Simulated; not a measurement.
# Gate voltage at the highest density: 1T-PtTe2 monolayer

A layer charged from two gates alike needs a voltage that grows with the carrier density; the slope is e over the total capacitance.

How it was computed: unnamed code, plane waves with PAW datasets (the program's set soft_2), PBE-D3(BJ); isolated slab, charged sheets 5 Å from the outer atoms behind model barriers, atoms held, Fermi-Dirac smearing of 0.02585 eV. The voltage is that of the gates (their mean) against the layer's Fermi level, from the uncharged case, which has a gap of 0.66 eV.

```tsv
run	added electrons (10¹³ per cm²)	gate voltage (V)
run 1	1.00	0.63
run 2	3.00	1.31
run 3	6.00	2.29
run 4	10.00	?
```

**Question.** What value belongs in the row marked “?”, and how far can the other rows tell?

A least-squares line through the 3 rows shown has slope 0.3316 and intercept 0.3047; no row lies more than 0.01 V off it. The capacitance is 1.602/0.3316 = 4.83 µF/cm², against 3.54 µF/cm² for plates 5 Å apart in vacuum on both sides; it is the larger, as where the added charge has its centre outside the outer atoms (not examined here). The intercept is mostly the shift of the Fermi level from inside the gap to the band edge. At 10.00 it gives 0.3316 × 10.00 + 0.3047 = 3.62 V, beyond the rows fitted. Rounding and scatter of the rows alone allow about ±0.028 V there.

The run itself gives 3.56 V: a miss of −0.06 V, or 1.7 % of the value. The capacitance rises a little towards the highest density.

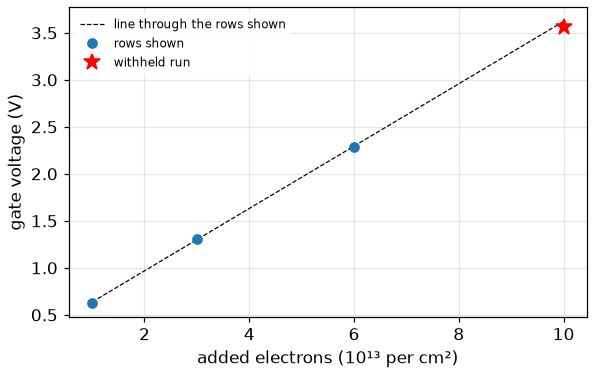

The fit and the withheld run.

Caveats: The gates are model sheets, not atoms, and low densities sample few k-points. Spin-orbit coupling is left out, which changes the bands of elements this heavy.

Wall times in the study that this comes from, which may hold more runs than are used here (PBE-D3(BJ), Te2Pt, 3 atoms, cutoff 420 eV), all on 4 threads of Arm Neoverse V2, shared host:

| run | charge | k-mesh | wall time |
| --- | --- | --- | --- |
| cell relaxation | 0 | 12×12×1 | 21 s |
| SCF, bands and DOS | 0 | 42×42×1 | 79 s |
| SCF and bands | -0.013672 | 42×42×1 | 87 s |
| SCF and bands | -0.041018 | 42×42×1 | 81 s |
| SCF and bands | -0.082034 | 42×42×1 | 83 s |
| SCF and bands | -0.136724 | 42×42×1 | 84 s |
| SCF and bands | +0.013672 | 42×42×1 | 86 s |
| SCF and bands | +0.041018 | 42×42×1 | 91 s |
| SCF, bands and DOS | +0.082034 | 42×42×1 | 90 s |
| SCF, bands and DOS | +0.136724 | 42×42×1 | 87 s |

[Logs are printed without paths, hosts, clocks, repeated set-up lines and the standing remarks that a program may print on its own settings, such as how far it seeks lower states.]
